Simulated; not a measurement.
Molecular dynamics of CH$_{6}$F$_{2}$OSi

- system: CH$_{6}$F$_{2}$OSi
- method: UKS BHLYP-D4/6-31G

It belongs to a series of runs on one base structure; here: dynamics from the start.

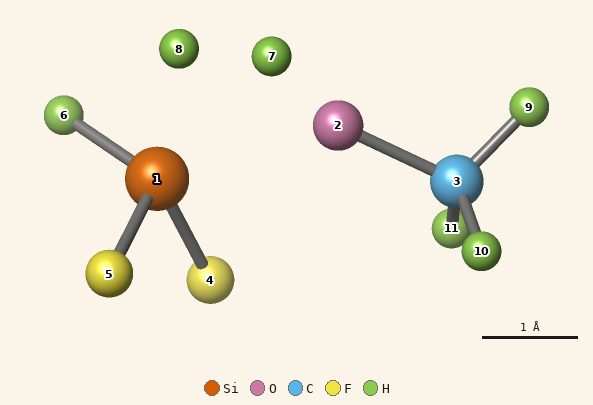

The starting structure (ball-and-stick view, seen at a tilt; atoms are numbered from 1 in the order of the input).

### The input
```yaml
crystal:
  periodic: [false, false, false]
  atoms:
    - { symbol: Si, position_ang: [0.2433, 0.3886, 1.4163] }
    - { symbol: O, position_ang: [0.3309, -0.2619, -0.537] }
    - { symbol: C, position_ang: [-0.5754, -0.0928, -1.6033] }
    - { symbol: F, position_ang: [-0.996, 1.3502, 1.0959] }
    - { symbol: F, position_ang: [-0.5164, -0.7547, 2.2225] }
    - { symbol: H, position_ang: [1.0891, 1.2868, 2.147] }
    - { symbol: H, position_ang: [1.2632, -0.9688, -0.0083] }
    - { symbol: H, position_ang: [1.5853, -0.8182, 0.9058] }
    - { symbol: H, position_ang: [-0.0201, -0.0712, -2.5436] }
    - { symbol: H, position_ang: [-1.3017, -0.91, -1.6214] }
    - { symbol: H, position_ang: [-1.1022, 0.852, -1.4738] }
magnetization:
  spin_polarized: true
basis:
  gaussian: { orbitals: "6-31G" }
hamiltonian:
  xc: bhlyp
  dispersion: d4
md:
  timestep: 0.5
  n_steps: 150
  ensemble: nve
  temperature: 300.0
  initial_velocities: maxwell_boltzmann
  seed: 445427
```

Run as:
```bash
dft run input.yaml --threads 1 --pin off --max-ram 2048MiB --backend cpu --events-out ev --progress --plain --runs-dir out
```

### The program's output
```
Error: YAML parse error: error: line 20 column 7: hamiltonian.xc: unknown variant `bhlyp`, expected one of `lda`, `lda-pw`, `pw92`, `pbe`, `pbesol`, `rpbe`, `revpbe`, `blyp`, `pbe0`, `revpbe0`, `b3lyp`, `b3lyp5`, `hse06`, `wpbeh`, `hiss`, `lc_wpbe`, `cam_b3lyp`, `hf`, `r2scan`, `r2scanh`, `r2scan0`, `r2scan50`
  --> <input>:20:7
   |
18 |   gaussian: { orbitals: "6-31G" }
19 | hamiltonian:
20 |   xc: bhlyp
   |       ^ hamiltonian.xc: unknown variant `bhlyp`, expected one of `lda`, `lda-pw`, `pw92`, `pbe`, `pbesol`, `rpbe`, `revpbe`, `blyp`, `pbe0`, `revpbe0`, `b3lyp`, `b3lyp5`, `hse06`, `wpbeh`, `hiss`, `lc_wpbe`, `cam_b3lyp`, `hf`, `r2scan`, `r2scanh`, `r2scan0`, `r2scan50`
21 |   dispersion: d4
22 | md:
   |
```

### Outcome

```csv
quantity,value
outcome,refused by the program
hardware,"1 CPU thread, shared host"
```

### What went wrong

The program refused the input: “YAML parse error: error: line 20 column 7: hamiltonian.xc: unknown variant `bhlyp`, expected one of `lda`, `lda-pw`, `pw92`, `pbe`, `pbesol`, `rpbe`, `revpbe`, `blyp`, `pbe0`, `revpbe0`, `b3lyp`, `b3lyp5`, `hse06`, `wpbeh`, `hiss`, `lc_wpbe`, `cam_b3lyp`, `hf`, `r2scan`, `r2scanh`, `r2scan0`, `r2scan50` --> …”

The BHLYP-D4/6-31G dynamics run behind this (11 atoms in its input) lasted 0.01 s of wall time on one thread (processor not recorded). The program was a development build.
